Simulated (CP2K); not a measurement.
# CH8FGaN2 (SMILES C[NH][GaH-]([NH3+])[F]): a chain of runs

Wanted: a geometry optimisation (GFN2-xTB), then a geometry optimisation, then a band of images between two shapes (GFN2-xTB) of CH8FGaN2. 

Program for the calculation: CP2K 2026.2.

## Step 1: The structure to begin with

The species is CH8FGaN2 (13 atoms), meant as a singlet with charge 0. As SMILES, `C[NH][GaH-]([NH3+])[F]`. Geometry: a GFN2-xTB relaxation, a rough one for these elements and not checked as a minimum. This is one conformer, not always the lowest. The run starts from this shape.

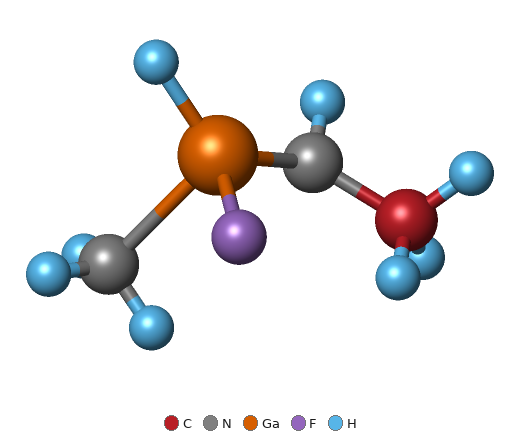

The structure, seen from a chosen angle (carbon red, nitrogen grey, gallium orange, fluorine purple, hydrogen blue).

## Step 2: A geometry optimisation at GFN2-xTB (run 1)

gas.inp

```
&GLOBAL
   PROJECT_NAME gas
   RUN_TYPE GEO_OPT
   PRINT_LEVEL LOW
&END GLOBAL

&FORCE_EVAL
   METHOD QUICKSTEP
   &DFT
      &QS
         METHOD XTB
         EPS_DEFAULT 1.0E-10
         &XTB
            GFN_TYPE TBLITE
            &TBLITE
               METHOD GFN2
            &END TBLITE
            CHECK_ATOMIC_CHARGES F
         &END XTB
      &END QS
      &POISSON
         PERIODIC NONE
         POISSON_SOLVER ANALYTIC
      &END POISSON
      &SCF
         SCF_GUESS ATOMIC
         EPS_SCF 1.0E-07
         MAX_SCF 150
         ADDED_MOS 4
         &DIAGONALIZATION
            ALGORITHM STANDARD
         &END DIAGONALIZATION
         &MIXING
            METHOD DIRECT_P_MIXING
            ALPHA 0.4
         &END MIXING
         &SMEAR ON
            METHOD FERMI_DIRAC
            ELECTRONIC_TEMPERATURE [K] 300
         &END SMEAR
      &END SCF
      &PRINT
         &MOMENTS
            PERIODIC F
            REFERENCE COM
            MAX_MOMENT 1
         &END MOMENTS
         &MULLIKEN OFF
         &END MULLIKEN
         &HIRSHFELD OFF
         &END HIRSHFELD
      &END PRINT
   &END DFT
   &SUBSYS
      &CELL
         ABC 12 12 13
         PERIODIC NONE
      &END CELL
      &COORD
         C      4.621560     5.034075     7.944450
         N      5.999080     5.235485     7.494020
         Ga     6.631860     6.787835     6.718020
         N      6.588990     6.182215     4.615350
         F      5.392350     7.979925     6.333270
         H      4.499860     5.186155     9.022250
         H      4.282320     4.020075     7.703180
         H      3.976680     5.745425     7.425970
         H      6.630560     4.686315     8.065550
         H      8.023320     7.371395     6.931750
         H      7.048640     5.312805     4.360060
         H      6.884870     6.917515     3.977750
         H      5.582750     6.061455     4.500920
      &END COORD
   &END SUBSYS
&END FORCE_EVAL

&MOTION
   &GEO_OPT
      OPTIMIZER LBFGS
      MAX_ITER 100
      MAX_FORCE 4.5E-04
      RMS_FORCE 3.0E-04
   &END GEO_OPT
   &PRINT
      &TRAJECTORY
         &EACH
            GEO_OPT 1
         &END EACH
      &END TRAJECTORY
      &FORCES ON
         &EACH
            GEO_OPT 1
         &END EACH
      &END FORCES
      &RESTART OFF
      &END RESTART
      &RESTART_HISTORY OFF
      &END RESTART_HISTORY
   &END PRINT
&END MOTION
```

The run is started by

```sh
OMP_NUM_THREADS=1 cp2k.psmp -i gas.inp > gas.out 2>&1
```

Log:

```text
CP2K| version string:                                       CP2K version 2026.2
[...]
 GLOBAL| Method name                                                        CP2K
[...]
 GLOBAL| Run type                                                        GEO_OPT
[...]
                             - Atoms:                                         13
[...]
                             - Spherical basis functions:                     33
[...]
 Number of electrons:                                                         32
[...]
  *** SCF run converged in    15 steps ***
[...]
 ENERGY| Total FORCE_EVAL ( QS ) energy [hartree]            -18.062433747266166
[...]
 OPT| Step number                                                              1
[...]
 OPT| Total energy [hartree]                                      -18.0624341876
[...]
 ***                    GEOMETRY OPTIMIZATION COMPLETED                      ***
[...]
  *** SCF run converged in     1 steps ***
[...]
  Fermi energy:                                                -0.18583613439654
[...]
 TB_DIPOLE| Moment [Debye]          1.04138557      -3.04412873      -3.81019612
 TB_DIPOLE| Derivative [a.u.]       0.00000000       0.00000000       0.00000000
 ENERGY| Total FORCE_EVAL ( QS ) energy [hartree]            -18.062434187623882
[...]
```

Wall time 2.1 s (1 thread of AMD EPYC 7R43 (Zen 3), shared host); peak memory 0.19 GiB.

## Step 3: A structure relaxation at GFN2-xTB (run 2)

job.inp

```
&FORCE_EVAL
 METHOD QS
 &DFT
  &QS
   METHOD XTB
   EPS_DEFAULT 1.0E-10
   &XTB
    GFN_TYPE TBLITE
    &TBLITE
     METHOD GFN2
    &END TBLITE
    CHECK_ATOMIC_CHARGES F
   &END XTB
  &END QS
  &POISSON
   PERIODIC NONE
   POISSON_SOLVER ANALYTIC
  &END POISSON
  &SCF
   SCF_GUESS ATOMIC
   EPS_SCF 1.0E-07
   MAX_SCF 150
   ADDED_MOS 4
   &DIAGONALIZATION
    ALGORITHM STANDARD
   &END DIAGONALIZATION
   &MIXING
    METHOD DIRECT_P_MIXING
    ALPHA 0.4
   &END MIXING
   &SMEAR ON
    METHOD FERMI_DIRAC
    ELECTRONIC_TEMPERATURE [K] 300
   &END SMEAR
  &END SCF
  &PRINT
   &MOMENTS
    PERIODIC F
    REFERENCE COM
    MAX_MOMENT 1
   &END MOMENTS
   &MULLIKEN OFF
   &END MULLIKEN
   &HIRSHFELD OFF
   &END HIRSHFELD
  &END PRINT
 &END DFT
 &SUBSYS
  &CELL
   ABC 12.8 11 12.6
   PERIODIC NONE
  &END CELL
  &COORD
   C      7.877846     5.117046     7.539334
   N      6.903279     6.024835     6.933405
   Ga     5.100394     5.662308     6.758596
   N      5.057524     5.056688     4.655926
   F      4.634203     4.014887     7.175926
   H      8.102044     5.367756     8.581674
   H      8.818080     5.130437     6.976064
   H      7.474944     4.103303     7.512790
   H      7.193464     6.985113     7.077136
   H      3.981920     6.688220     6.896090
   H      5.517174     4.187278     4.400636
   H      5.353404     5.791988     4.018325
   H      4.051284     4.935928     4.541496
  &END COORD
 &END SUBSYS
&END FORCE_EVAL
&MOTION
 &GEO_OPT
  OPTIMIZER LBFGS
  MAX_ITER 100
  MAX_FORCE 4.5E-04
  RMS_FORCE 3.0E-04
 &END GEO_OPT
 &PRINT
  &TRAJECTORY
   &EACH
    GEO_OPT 1
   &END EACH
  &END TRAJECTORY
  &FORCES ON
   &EACH
    GEO_OPT 1
   &END EACH
  &END FORCES
  &RESTART OFF
  &END RESTART
  &RESTART_HISTORY OFF
  &END RESTART_HISTORY
 &END PRINT
&END MOTION
&GLOBAL
 PROJECT job
 RUN_TYPE GEO_OPT
 PRINT_LEVEL LOW
&END GLOBAL
```

The run is started by

```sh
OMP_NUM_THREADS=1 cp2k.psmp job.inp > job.out
```

Log:

```text
CP2K| version string:                                       CP2K version 2026.2
[...]
 GLOBAL| Method name                                                        CP2K
[...]
 GLOBAL| Run type                                                        GEO_OPT
[...]
                             - Atoms:                                         13
[...]
                             - Spherical basis functions:                     33
[...]
 Number of electrons:                                                         32
[...]
  *** SCF run converged in    15 steps ***
[...]
 ENERGY| Total FORCE_EVAL ( QS ) energy [hartree]            -18.060423033157093
[...]
 OPT| Step number                                                              1
[...]
 OPT| Total energy [hartree]                                      -18.0606259887
[...]
 OPT| Step number                                                             33
[...]
 OPT| Total energy [hartree]                                      -18.0624134300
[...]
 OPT| Step number                                                             34
[...]
 OPT| Total energy [hartree]                                      -18.0624145222
[...]
 ***                    GEOMETRY OPTIMIZATION COMPLETED                      ***
[...]
  *** SCF run converged in     3 steps ***
[...]
  Fermi energy:                                                -0.18586431441165
[...]
 TB_DIPOLE| Moment [Debye]          0.81258044       0.72868593      -4.83484340
 TB_DIPOLE| Derivative [a.u.]       0.00000000       0.00000000       0.00000000
 ENERGY| Total FORCE_EVAL ( QS ) energy [hartree]            -18.062414522244918
[...]
```

Run time: 2.9 s. Hardware: 1 thread of AMD EPYC 7R43 (Zen 3), shared host; peak memory 0.18 GiB.

The path in brief:

```tsv
step	energy from the first frame kept (eV)	largest force (eV/Å)
1	0.0000	0.3979
3	-0.0159	0.1946
5	-0.0276	0.4707
7	-0.0361	0.1233
9	-0.0392	0.1374
11	-0.0432	0.1597
13	-0.0444	0.0508
15	-0.0451	0.0456
17	-0.0458	0.0508
19	-0.0467	0.0513
21	-0.0473	0.0408
23	-0.0477	0.0557
25	-0.0480	0.0244
27	-0.0483	0.0275
29	-0.0484	0.0223
31	-0.0485	0.0330
33	-0.0486	0.0156
35	-0.0487	0.0134
```

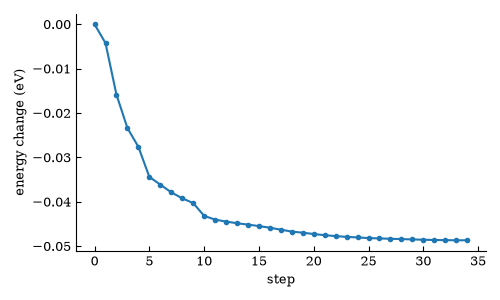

Energy along the run.

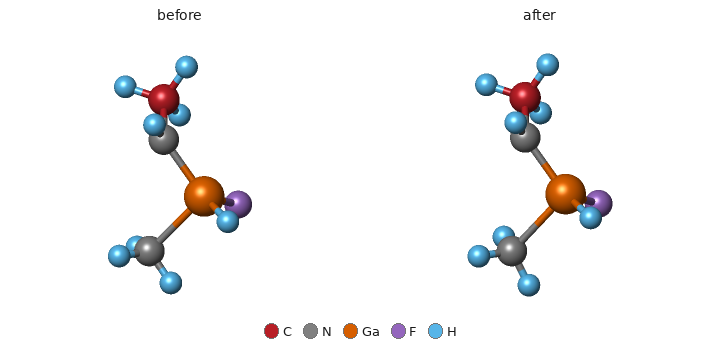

Before and after, at one scale.

After the run. Bond lengths: C1–N2 1.463 Å, N2–Ga3 1.846 Å, Ga3–N4 2.188 Å, Ga3–F5 1.764 Å, C1–H6 1.095 Å, C1–H7 1.096 Å, C1–H8 1.091 Å, N2–H9 1.013 Å, Ga3–H10 1.524 Å, N4–H11 1.020 Å, N4–H12 1.016 Å, N4–H13 1.018 Å. Some angles: C1–N2–Ga3 125.0°, N2–Ga3–N4 101.0°, N2–Ga3–F5 115.0°, N4–Ga3–F5 87.4°, C1–N2–H9 109.7°, Ga3–N2–H9 118.6°, N2–C1–H6 112.8°, N2–C1–H7 110.5°, N2–C1–H8 108.7°, N2–Ga3–H10 125.0°.

## Step 4: A band of images between two shapes at GFN2-xTB (band type D-NEB, end cart set, images 7, spring 0.05 Eh/bohr^2) (run 3)

start.xyz

```xyz
13

C      4.621802     5.038398     8.013866
N      5.999403     5.240046     7.563601
Ga     6.632017     6.791819     6.787663
N      6.589011     6.186679     4.685386
F      5.392417     7.984336     6.402807
H      4.499922     5.190533     9.091880
H      4.282439     4.024329     7.772707
H      3.976843     5.749759     7.495513
H      6.630605     4.690682     8.135050
H      8.023465     7.375672     7.001281
H      7.048658     5.316959     4.429444
H      6.885104     6.922161     4.047160
H      5.582947     6.065423     4.570424
```

end.xyz

```xyz
13

C      7.884684     5.113060     7.603109
N      6.906640     6.022742     7.005692
Ga     5.102680     5.672957     6.832092
N      4.984665     5.129490     4.716355
F      4.625064     4.015664     7.200405
H      8.111581     5.359142     8.646193
H      8.823158     5.131555     7.037143
H      7.483003     4.099005     7.572286
H      7.202983     6.981923     7.144102
H      3.991509     6.698786     7.021922
H      5.563199     4.289581     4.724636
H      5.347033     5.761418     4.008120
H      4.041155     4.846584     4.459584
```

qs.inp

```
&GLOBAL
   PROJECT qs
   RUN_TYPE BAND
   PRINT_LEVEL LOW
&END GLOBAL

&FORCE_EVAL
   METHOD Quickstep
   &DFT
      &QS
         METHOD XTB
         EPS_DEFAULT 1.0E-10
         &XTB
            GFN_TYPE TBLITE
            &TBLITE
               METHOD GFN2
            &END TBLITE
            CHECK_ATOMIC_CHARGES F
         &END XTB
      &END QS
      &POISSON
         PERIODIC NONE
         POISSON_SOLVER ANALYTIC
      &END POISSON
      &SCF
         SCF_GUESS ATOMIC
         EPS_SCF 1.0E-07
         MAX_SCF 150
         ADDED_MOS 4
         &DIAGONALIZATION
            ALGORITHM STANDARD
         &END DIAGONALIZATION
         &MIXING
            METHOD DIRECT_P_MIXING
            ALPHA 0.4
         &END MIXING
         &SMEAR ON
            METHOD FERMI_DIRAC
            ELECTRONIC_TEMPERATURE [K] 300
         &END SMEAR
      &END SCF
      &PRINT
         &MULLIKEN OFF
         &END MULLIKEN
         &HIRSHFELD OFF
         &END HIRSHFELD
      &END PRINT
   &END DFT
   &SUBSYS
      &CELL
         ABC 12.8 12 13.1
         PERIODIC NONE
      &END CELL
      &TOPOLOGY
         COORD_FILE_NAME start.xyz
         COORD_FILE_FORMAT XYZ
      &END TOPOLOGY
   &END SUBSYS
&END FORCE_EVAL

&MOTION
   &BAND
      BAND_TYPE D-NEB
      NUMBER_OF_REPLICA 7
      K_SPRING 0.05
      ROTATE_FRAMES T
      ALIGN_FRAMES T
      &CONVERGENCE_CONTROL
         MAX_FORCE 0.001
         RMS_FORCE 0.0007
         MAX_DR 0.005
         RMS_DR 0.003
      &END CONVERGENCE_CONTROL
      &OPTIMIZE_BAND
         OPT_TYPE DIIS
         &DIIS
            MAX_STEPS 60
            N_DIIS 3
            NO_LS T
            STEPSIZE 1.0
            MAX_STEPSIZE 2.0
         &END DIIS
      &END OPTIMIZE_BAND
      &REPLICA
         COORD_FILE_NAME start.xyz
      &END REPLICA
      &REPLICA
         COORD_FILE_NAME end.xyz
      &END REPLICA
      &PROGRAM_RUN_INFO
         INITIAL_CONFIGURATION_INFO T
      &END PROGRAM_RUN_INFO
      &CONVERGENCE_INFO ON
      &END CONVERGENCE_INFO
   &END BAND
   &PRINT
      &RESTART OFF
      &END RESTART
      &RESTART_HISTORY OFF
      &END RESTART_HISTORY
   &END PRINT
&END MOTION
```

The run is started by

```sh
OMP_NUM_THREADS=1 cp2k.psmp -i qs.inp -o qs.out
```

Log:

```text
CP2K| version string:                                       CP2K version 2026.2
 CP2K| Input file name                                                    qs.inp

[... 255 lines left out ...]
 BAND TOTAL ENERGY [au]        =                             -126.34431914435713
[... 143 lines left out ...]
 BAND TOTAL ENERGY [au]        =                             -126.43185533343605
[... 143 lines left out ...]
 BAND TOTAL ENERGY [au]        =                             -126.43342234325003
[... 143 lines left out ...]
 BAND TOTAL ENERGY [au]        =                             -126.43433730499709
[... 143 lines left out ...]
 BAND TOTAL ENERGY [au]        =                             -126.43478266762367
[... 143 lines left out ...]
 BAND TOTAL ENERGY [au]        =                             -126.43494433709229
[... 143 lines left out ...]
 BAND TOTAL ENERGY [au]        =                             -126.43532266887202
[... 143 lines left out ...]
 BAND TOTAL ENERGY [au]        =                             -126.43508770680026
[... 8 lines left out ...]
 dump_neb_final: Band task not yet converged, writing XYZ trajectory anyway:
  qs-FINAL-1.xyz

 dump_neb_final: Done!

 MEMORY| Estimated peak process memory [MiB]                                 197

 -------------------------------------------------------------------------------
 -                                                                             -
 -                                T I M I N G                                  -
 -                                                                             -
 -------------------------------------------------------------------------------
 SUBROUTINE                       CALLS  ASD         SELF TIME        TOTAL TIME
                                MAXIMUM       AVERAGE  MAXIMUM  AVERAGE  MAXIMUM
 CP2K                                 1  1.0    0.004    0.004   20.446   20.446
 neb                                  1  2.0   20.398   20.398   20.433   20.433
 -------------------------------------------------------------------------------

 -------------------------------------------------------------------------------
```

It took 22 s on 1 thread of AMD EPYC 7R43 (Zen 3), shared host; peak memory 0.19 GiB.

No converged result was reached.

## Step 5: Results

```
                                                  quantity                      value
                  run 1, GFN2-xTB: total energy at the end               -18.06243 Eh
run 1, GFN2-xTB: dipole moment (from atomic charges alone)                     4.99 D
                  run 2, GFN2-xTB: total energy at the end               -18.06241 Eh
run 2, GFN2-xTB: dipole moment (from atomic charges alone)                     4.96 D
                                           run 3, GFN2-xTB  no result (not converged)
```

The optimisation (run 1, GFN2-xTB) took 1 steps and changed the energy by -0.000 eV. The optimisation (run 2, GFN2-xTB) took 34 steps and changed the energy by -0.054 eV. 1 of the 3 runs gave no usable result.
